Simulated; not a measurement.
# CO: geometry relaxation

The run: geometry relaxation of CO. Method and program: B3LYP/def2-SVP, RKS.

Figures and captions count atoms from 1; the log counts them from 0 in places.

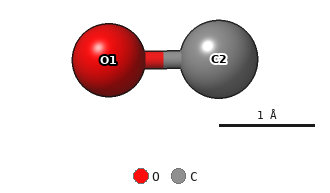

**Figure 1.** The structure as given in the input (ball-and-stick view, seen on its broad side; atoms are numbered from 1 in the order of the input).

Input file:
```yaml
crystal:
  periodic: [false, false, false]
  atoms:
    - symbol: O
      position_ang: [1.089700, -2.025700, 1.610400]
    - symbol: C
      position_ang: [0.648500, -1.177800, 0.945400]
basis:
  gaussian: {orbitals: def2-SVP}
hamiltonian: {xc: {name: B3LYP}}
relax: {}
```

Machine: 1 thread of Arm Neoverse V2, 112 GiB of memory available, shared host.

Run as:
```bash
dft run run.yaml --threads 1 --pin off --max-ram 3480MiB --events-out events.jsonl --progress --plain --runs-dir runs
```

Log:
```
The last accepted step is kept in runs//last_step.txt (removed where the run ends without a failure and the disk answers)
Functional definition: B3LYP
  name "B3LYP"
  parameter a0 = 0.2
  parameter ax = 0.72
  parameter ac = 0.81
  exchange = (1 - a0 - ax)*slater_x + ax*b88_x + a0*exact_x
  correlation = (1 - ac)*vwn_rpa_c + ac*lyp_c
303 factors; integrals over basis functions are off by at most 1.9e-4 eV
mean field evaluation 1: about -3079.4910 eV, gradient 2.9e1 eV
mean field evaluation 2: about -3073.0325 eV, gradient 6.7e1 eV
mean field evaluation 4: about -3080.9388 eV, gradient 6.3e-1 eV
mean field evaluation 8: about -3080.9416 eV, gradient 4.1e-4 eV
mean field -3080.94156737 eV, -113.2225142636 hartree, gradient 3.0e-5 eV, S^2 0.000000; 0 other end points of the search recorded, 0 dependent functions left out
the calculation of the forces begins
reference -3080.94167423 eV, -113.2225181909 hartree; 7, 7 occupied and 21, 21 virtual orbitals, 303 factors
relax step   1: F+E_penalty+E_count = -3080.94156737 eV  Δ(F+E_penalty+E_count) = +0.000e0 eV  max|allowed force component| = 2.794e0 eV/Å  Δτ_max = 0.0000 Å  (21 SCF iters, accepted)
these checks for a lower state are left out or cut short: starts, cluster_reference, orbital_swaps, neighbouring_geometries, increment
303 factors; integrals over basis functions are off by at most 1.5e-4 eV
mean field evaluation 16: about -3081.0095 eV, gradient 4.2e-6 eV
mean field -3081.00945198 eV, -113.2250089772 hartree, gradient 1.6e-5 eV, S^2 0.000000; 0 other end points of the search recorded, 0 dependent functions left out
the calculation of the forces begins
reference -3081.00955870 eV, -113.2250128988 hartree; 7, 7 occupied and 21, 21 virtual orbitals, 303 factors
relax step   2: F+E_penalty+E_count = -3081.00945198 eV  Δ(F+E_penalty+E_count) = -6.788e-2 eV  max|allowed force component| = 9.188e-3 eV/Å  Δτ_max = 0.0170 Å  (21 SCF iters, accepted)
```

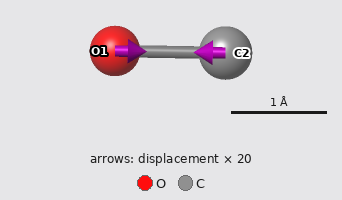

**Figure 2.** The starting structure with the displacements as pink arrows, magnified 20 times (ball-and-stick view, seen at a tilt). The two geometries are laid on each other by the best rigid fit. After 1 geometry step the energy has fallen by 1.57 kcal/mol. The largest force component goes from 2.8 to 0.0092 eV/Å. The largest moves after the best rigid fit, 0.017 Å, are those of O1 and C2. By element the largest moves are C 0.017 Å, O 0.017 Å. Distances before and after: O1–C2 1.164 → 1.130 Å. (Atoms are counted from 1 in the order of the input.)

```
303 factors; integrals over basis functions are off by at most 1.5e-4 eV
mean field -3081.00945198 eV, -113.2250089772 hartree, gradient 1.6e-5 eV, S^2 0.000000; 1 other end points of the search recorded, 0 dependent functions left out
the calculation of the forces begins
reference -3081.00955870 eV, -113.2250128988 hartree; 7, 7 occupied and 21, 21 virtual orbitals, 303 factors
Total energy: -3081.00955870 eV, -113.2250128988 hartree
Atom 0 at     1.083277    -2.013356     1.600718 Å, force    -0.004781     0.009188    -0.007206 eV/Å
Atom 1 at     0.654923    -1.190144     0.955082 Å, force     0.004781    -0.009188     0.007206 eV/Å
Dipole moment:     0.017189    -0.033034     0.025909 e Å
```

Trajectory as extended XYZ (Å, eV, eV/Å), 2 frames, from step=1 to step=2:
```
2
Properties=species:S:1:pos:R:3:forces:R:3 step=1 energy=-3080.94157
O     1.0897   -2.0257    1.6104   -1.4540   2.7944  -2.1916
C     0.6485   -1.1778    0.9454    1.4540  -2.7944   2.1916
2
Properties=species:S:1:pos:R:3:forces:R:3 step=2 energy=-3081.00945
O     1.0833   -2.0134    1.6007   -0.0048   0.0092  -0.0072
C     0.6549   -1.1901    0.9551    0.0048  -0.0092   0.0072
```

Results in brief:

```csv
quantity,value
outcome,converged
total energy,−113.225013 hartree
basis functions,28
largest force,0.013 eV/Å
SCF solution under orbital rotations,stable
dipole moment,0.22 D
wall time,0.78 s
peak memory,0.083 GiB
```
